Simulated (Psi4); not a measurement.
**One shape, several levels: SiCl2OF (SMILES [O][Si](F)(Cl)Cl)**

We compute a comparison of 3 runs (U-r2SCAN/cc-pVDZ, UM06-L/cc-pVDZ, UTPSS/cc-pVDZ) of SiCl2OF. 

Program for the calculation: Psi4 1.11.

22 further runs of the same task are left out: 22 that didn't finish.

## Step 1: Starting point

SiCl2OF: 5 atoms, total charge 0, spin state doublet. SMILES: `[O][Si](F)(Cl)Cl`. The coordinates come from a PBE0-D4/def2-TZVP relaxation.

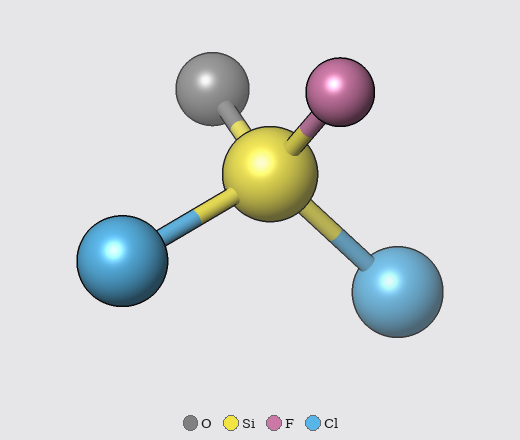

Viewed from a chosen angle; oxygen grey, silicon yellow, fluorine pink, chlorine blue.

## Step 2: Energy and gradient at U-r2SCAN/cc-pVDZ (run 1)

run.py

```python
import psi4

psi4.set_memory(2200000000)
psi4.set_num_threads(1)
psi4.core.set_output_file('psi4.out', False)

mol = psi4.geometry("""
0 2
O      2.27749793    -2.11819401     0.66329387
Si     0.00377945    -0.07048678     0.13587131
F     -1.78484632     0.33164693     2.47761992
Cl    -2.05715586    -1.54163857    -2.69947377
Cl     1.65483317     3.25977756    -0.65573497
units bohr
symmetry c1
""")

psi4.set_options({
    'reference': 'uks',
    'puream': True,
    'e_convergence': 1e-09,
    'd_convergence': 1e-08,
    'scf_type': 'pk',
    'dft_radial_points': 99,
    'dft_spherical_points': 590,
    'maxiter': 100,
})

E, wfn = psi4.gradient('r2scan/cc-pVDZ', return_wfn=True)
print('gradient / Eh bohr^-1')
print(E.np.round(6))
print(f'energy = {wfn.energy():.10f} Eh')
```

The run is started by

```console
$ python run.py
```

psi4.out:

```text
[...]
  Running in c1 symmetry.
[...]
  Nuclear repulsion =  367.622627064052267
[...]
  Multiplicity = 2
[...]
  Nalpha       = 33
  Nbeta        = 32
[...]
    Number of basis functions: 82
[...]
   @UKS iter   1: -1384.46866064416236    2.53701e-01   1.09715e-02 ADIIS/DIIS
[...]
   @UKS iter  29: -1384.92546549068425   -1.04592e-11   2.77046e-09 DIIS
[...]
   @S^2 Observed:                7.538234868E-01
[...]
    Orbital Energies [Eh]
    ---------------------
    Alpha Occupied:
       1A   -101.242660     2A   -101.241232     3A    -65.993380
       4A    -24.533074     5A    -19.055805     6A     -9.408316
       7A     -9.406955     8A     -7.151257     9A     -7.149874
      10A     -7.145384    11A     -7.144097    12A     -7.143913
      13A     -7.142752    14A     -5.350822    15A     -3.693630
      16A     -3.693516    17A     -3.692310    18A     -1.193295
      19A     -0.999076    20A     -0.844308    21A     -0.826463
      22A     -0.539833    23A     -0.466134    24A     -0.464479
      25A     -0.444947    26A     -0.420052    27A     -0.393839
      28A     -0.386721    29A     -0.362195    30A     -0.356407
      31A     -0.335625    32A     -0.330807    33A     -0.325723
[...]
  @UKS Final Energy: -1384.92546549068425
   => Energetics <=
    Nuclear Repulsion Energy =            367.6226270640522671
    One-Electron Energy =               -2646.5410481108970089
    Two-Electron Energy =                 990.4533053466598176
    DFT Exchange-Correlation Energy =     -96.4603497904993930
    Empirical Dispersion Energy =           0.0000000000000000
    VV10 Nonlocal Energy =                  0.0000000000000000
    Total Energy =                      -1384.9254654906842461
[...]
 Multipole Moments:
 ------------------------------------------------------------------------------------
     Multipole            Electronic (a.u.)      Nuclear  (a.u.)        Total (a.u.)
 ------------------------------------------------------------------------------------
 L = 1.  Multiply by 2.5417464519 to convert [e a0] to [Debye]
 Dipole X            :         -1.0989547            0.9665357           -0.1324190
 Dipole Y            :          0.8749702           -0.6700826            0.2048876
 Dipole Z            :         -0.0163539           -0.2191697           -0.2355236
 Magnitude           :                                                    0.3390945
[...]
  -Total Gradient:
     Atom            X                  Y                   Z
    ------   -----------------  -----------------  -----------------
       1       -0.015556128561     0.013561423726    -0.002145244967
       2       -0.011739432129     0.000187716790     0.019666153061
       3        0.025718685706    -0.006573222206    -0.031616791032
       4        0.007391827714     0.005052476808     0.010232848898
       5       -0.005673780879    -0.011944460130     0.003048931597
[...]
```

On the terminal:

```text
gradient / Eh bohr^-1
[[-0.015556  0.013561 -0.002145]
 [-0.011739  0.000188  0.019666]
 [ 0.025719 -0.006573 -0.031617]
 [ 0.007392  0.005052  0.010233]
 [-0.005674 -0.011944  0.003049]]
energy = -1384.9254654907 Eh
```

Run time: 3.6 min. Hardware: 1 thread of Intel Xeon Platinum 8259CL at 2.50GHz (Skylake/Cascade Lake), shared host; peak memory 1.1 GiB.

## Step 3: A single-point energy at UM06-L/cc-pVDZ (run 2)

input.in

```
memory 2.2 GB

molecule m {
  0 2
  O      1.205200    -1.120900     0.351000
  Si     0.002000    -0.037300     0.071900
  F     -0.944500     0.175500     1.311100
  Cl    -1.088600    -0.815800    -1.428500
  Cl     0.875700     1.725000    -0.347000
  symmetry c1
}

set basis cc-pVDZ
set reference uks
set puream true
set e_convergence 1e-09
set d_convergence 1e-08
set scf_type pk
set dft_radial_points 99
set dft_spherical_points 590
set maxiter 100

result, w = energy("m06-l", return_wfn=True)
oeprop(w, "WIBERG_LOWDIN_INDICES", "DIPOLE", "LOWDIN_CHARGES")
```

The run is started by

```console
$ psi4 -i input.in -o input.out -n 1
```

input.out:

```text
[...]
  Running in c1 symmetry.
[...]
  Nuclear repulsion =  367.622626733640175
[...]
  Multiplicity = 2
[...]
  Nalpha       = 33
  Nbeta        = 32
[...]
    Number of basis functions: 82
[...]
   @UKS iter   1: -1384.59578730635758    2.25404e-01   1.11169e-02 ADIIS/DIIS
[...]
   @UKS iter  24: -1385.05806987543951   -5.91172e-12   9.29110e-09 DIIS
[...]
   @S^2 Observed:                7.543259542E-01
[...]
    Orbital Energies [Eh]
    ---------------------
    Alpha Occupied:
       1A   -101.228444     2A   -101.227185     3A    -65.993480
       4A    -24.537478     5A    -19.065679     6A     -9.452367
       7A     -9.451161     8A     -7.157965     9A     -7.156745
      10A     -7.151301    11A     -7.150183    12A     -7.149999
      13A     -7.148984    14A     -5.391297    15A     -3.701199
      16A     -3.701073    17A     -3.699945    18A     -1.215614
      19A     -1.020244    20A     -0.851185    21A     -0.833590
      22A     -0.542004    23A     -0.465454    24A     -0.463251
      25A     -0.445201    26A     -0.415838    27A     -0.396088
      28A     -0.384961    29A     -0.363907    30A     -0.357954
      31A     -0.336837    32A     -0.332989    33A     -0.329233
[...]
  @UKS Final Energy: -1385.05806987543951
   => Energetics <=
    Nuclear Repulsion Energy =            367.6226267336401747
    One-Electron Energy =               -2646.6934865693483516
    Two-Electron Energy =                 990.6392817191339191
    DFT Exchange-Correlation Energy =     -96.6264917588653560
    Empirical Dispersion Energy =           0.0000000000000000
    VV10 Nonlocal Energy =                  0.0000000000000000
    Total Energy =                      -1385.0580698754395144
[...]
 Multipole Moments:
 ------------------------------------------------------------------------------------
     Multipole            Electronic (a.u.)      Nuclear  (a.u.)        Total (a.u.)
 ------------------------------------------------------------------------------------
 L = 1.  Multiply by 2.5417464519 to convert [e a0] to [Debye]
 Dipole X            :         -1.0833507            0.9665357           -0.1168150
 Dipole Y            :          0.8609756           -0.6700826            0.1908930
 Dipole Z            :         -0.0068835           -0.2191697           -0.2260532
 Magnitude           :                                                    0.3180974
[...]
```

Wall time 1.8 min (1 thread of Intel Xeon Platinum 8259CL at 2.50GHz (Skylake/Cascade Lake), shared host); peak memory 1.1 GiB.

## Step 4: A single-point energy at UTPSS/cc-pVDZ (run 3)

calc.dat

```
memory 2.2 GB

molecule {
  0 2
  O      1.205200    -1.120900     0.351000
  Si     0.002000    -0.037300     0.071900
  F     -0.944500     0.175500     1.311100
  Cl    -1.088600    -0.815800    -1.428500
  Cl     0.875700     1.725000    -0.347000
  units angstrom
  symmetry c1
}

set reference uks
set puream true
set e_convergence 1e-09
set d_convergence 1e-08
set scf_type pk
set dft_radial_points 99
set dft_spherical_points 590
set maxiter 100

result, w = energy('tpss/cc-pVDZ', return_wfn=True)
oeprop(w, 'WIBERG_LOWDIN_INDICES', 'LOWDIN_CHARGES', 'MULLIKEN_CHARGES')
print_variables()
```

The run is started by

```console
$ psi4 -i calc.dat -o calc.out -n 1
```

calc.out:

```text
[...]
  Running in c1 symmetry.
[...]
  Nuclear repulsion =  367.622626733640175
[...]
  Multiplicity = 2
[...]
  Nalpha       = 33
  Nbeta        = 32
[...]
    Number of basis functions: 82
[...]
   @UKS iter   1: -1384.67571832383646    3.07920e-01   1.14442e-02 ADIIS/DIIS
[...]
   @UKS iter  23: -1385.15391223375650   -1.81899e-12   2.08068e-09 DIIS
[...]
   @S^2 Observed:                7.525716783E-01
[...]
    Orbital Energies [Eh]
    ---------------------
    Alpha Occupied:
       1A   -101.039321     2A   -101.037618     3A    -65.837035
       4A    -24.454719     5A    -18.978794     6A     -9.280331
       7A     -9.278674     8A     -7.057822     9A     -7.056171
      10A     -7.051698    11A     -7.050067    12A     -7.049916
      13A     -7.048454    14A     -5.249848    15A     -3.625992
      16A     -3.625894    17A     -3.624565    18A     -1.153388
      19A     -0.956750    20A     -0.820813    21A     -0.804078
      22A     -0.523382    23A     -0.449229    24A     -0.447744
      25A     -0.426696    26A     -0.398279    27A     -0.375998
      28A     -0.368603    29A     -0.348051    30A     -0.343125
      31A     -0.323465    32A     -0.319540    33A     -0.308328
[...]
  @UKS Final Energy: -1385.15391223375650
   => Energetics <=
    Nuclear Repulsion Energy =            367.6226267336401747
    One-Electron Energy =               -2646.7896787263184706
    Two-Electron Energy =                 990.6956563028710434
    DFT Exchange-Correlation Energy =     -96.6825165439494043
    Empirical Dispersion Energy =           0.0000000000000000
    VV10 Nonlocal Energy =                  0.0000000000000000
    Total Energy =                      -1385.1539122337565004
[...]
 Multipole Moments:
 ------------------------------------------------------------------------------------
     Multipole            Electronic (a.u.)      Nuclear  (a.u.)        Total (a.u.)
 ------------------------------------------------------------------------------------
 L = 1.  Multiply by 2.5417464519 to convert [e a0] to [Debye]
 Dipole X            :         -1.1332921            0.9665357           -0.1667564
 Dipole Y            :          0.9066952           -0.6700826            0.2366126
 Dipole Z            :         -0.0389490           -0.2191697           -0.2581187
 Magnitude           :                                                    0.3878382
[...]
  Mulliken Charges: (a.u.)
   Center  Symbol    Alpha    Beta     Spin     Total
       1     O     4.54641  3.66530  0.88111 -0.21170
       2    SI     6.64109  6.66825 -0.02716  0.69066
       3     F     4.61395  4.61415 -0.00020 -0.22810
       4    CL     8.60141  8.52160  0.07980 -0.12301
       5    CL     8.59715  8.53070  0.06645 -0.12785
   Total alpha = 33.00000, Total beta = 32.00000, Total charge =  0.00000
  Lowdin Charges: (a.u.)
   Center  Symbol    Alpha    Beta     Spin     Total
       1     O     4.45731  3.59963  0.85768 -0.05694
[...]
```

Run time: 2.1 min. Hardware: 1 thread of Intel Xeon Platinum 8259CL at 2.50GHz (Skylake/Cascade Lake), shared host; peak memory 1.1 GiB.

## Step 5: The series

```
run             level      task   energy (Eh)  dipole moment (D)  HOMO energy (eV)  LUMO energy (eV)  wall time
  1  U-r2SCAN/cc-pVDZ  gradient  -1384.925465               0.86             -8.38             -6.61    3.6 min
  2    UM06-L/cc-pVDZ    energy  -1385.058070               0.81             -8.33             -6.66    1.8 min
  3     UTPSS/cc-pVDZ    energy  -1385.153912               0.99             -7.98             -6.81    2.1 min
```

## Step 6: Results

| quantity | value |
| --- | --- |
| run 3: total energy | -1385.15391 Eh |
| run 3: dipole moment | 0.99 D |
| run 3: HOMO energy (highest over α and β) | -7.98 eV |
| run 3: LUMO energy (lowest over α and β) | -6.81 eV |
| run 3: ⟨S²⟩ | 0.753 |

What this shows: The dipole moment (its size) runs from 0.81 D (UM06-L/cc-pVDZ) to 0.99 D (UTPSS/cc-pVDZ). Totals of different functionals can't be ranked against each other. All runs together took 7.5 min, the longest 3.6 min.
